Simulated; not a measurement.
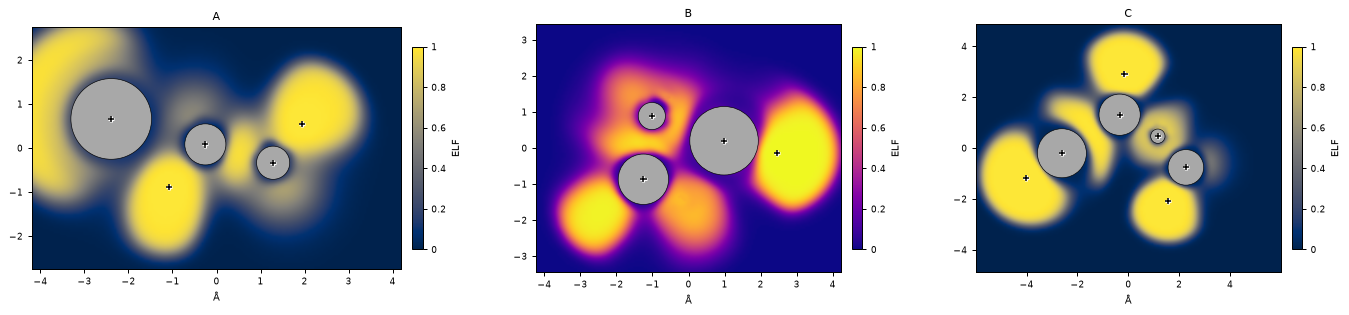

The electron localisation function of 3 systems, each on a plane through atoms (crosses mark nuclei in the plane; grey discs cover the cores).

Computed with an electronic-structure code, isolated molecule in a Gaussian basis; Kohn-Sham density functional theory, functional PBE0.

System 1: CH$_{6}$BGa, the plane of atoms Ga3, B2 and H8. Geometry: B3LYP-D3(BJ)/def2-SVP.

```xyz
9

C    -3.2645    1.6424    1.6978
B    -2.0089    1.0330    0.9243
Ga   -0.2665    0.1877   -0.1500
H    -3.0158    2.6060    2.1726
H    -3.6164    0.9633    2.4920
H    -4.1113    1.8191    1.0142
H    -2.2158   -0.0814    0.3492
H    -1.5440    1.7589   -0.0099
H    -0.9885    0.8012    1.6458
```

System 2: AlH$_{5}$MgOSi, the plane of atoms O3, Si4 and H8. Geometry: B3LYP-D3(BJ)/def2-SVP.

```
atom    x (Å)    y (Å)    z (Å)
  Al   1.3790  -0.2857  -0.2326
  Mg   0.5824   1.9227  -1.6238
   O   0.4537  -0.7078   1.1585
  Si  -0.7030  -0.6778   2.3311
   H   0.0734   3.3074  -2.4849
   H   2.5952  -1.2902  -0.4889
   H  -0.0796  -0.5348   3.6796
   H  -1.6355   0.4770   2.1260
   H  -1.5095  -1.9334   2.3049
```

System 3: CH$_{4}$CuOSi (doublet), the plane of atoms C1, Cu2 and Si4. Geometry: PBE0-D3(BJ)/pcseg-1.

```xyz
8

C     1.1633   -0.4873   -1.6753
Cu   -0.6381    0.0940   -0.7264
O    -0.5422   -1.8731   -0.0380
Si    0.4819   -2.0597   -1.2318
H    -1.8567    0.6519   -0.0216
H     1.5017   -0.2822   -2.6941
H     0.4766   -3.3193   -2.0276
H     1.8143   -0.0219   -0.9231
```

### Which map belongs to which system?

Panel A is system 1, CH$_{6}$BGa: the plane holds C, B, Ga and H. C–B (1.60 Å): the ELF peaks at about 0.95 between the atoms (a shared electron pair). Panel B is system 3, CH$_{4}$CuOSi: the plane holds C, Cu, Si and H. C–Si (1.77 Å): the ELF peaks at about 0.90 between the atoms (localised, covalent bonding). Panel C is system 2, AlH$_{5}$MgOSi: the plane holds Al, Mg, O, Si and H. Si–O (1.65 Å): the ELF peaks at about 0.85 between the atoms: a polar covalent bond.

Cost: 3 timed runs behind this (inputs of 8 to 9 atoms) took 5.1 to 20 s of wall time each, on 2 threads of Arm Neoverse V1 or Arm Neoverse V2. Launch command: `dft run input.yaml --threads 2 --pin off --max-ram 4350MiB --events-out events.jsonl --progress --plain --runs-dir runs`. The hosts were shared with other jobs. The program was a development build.
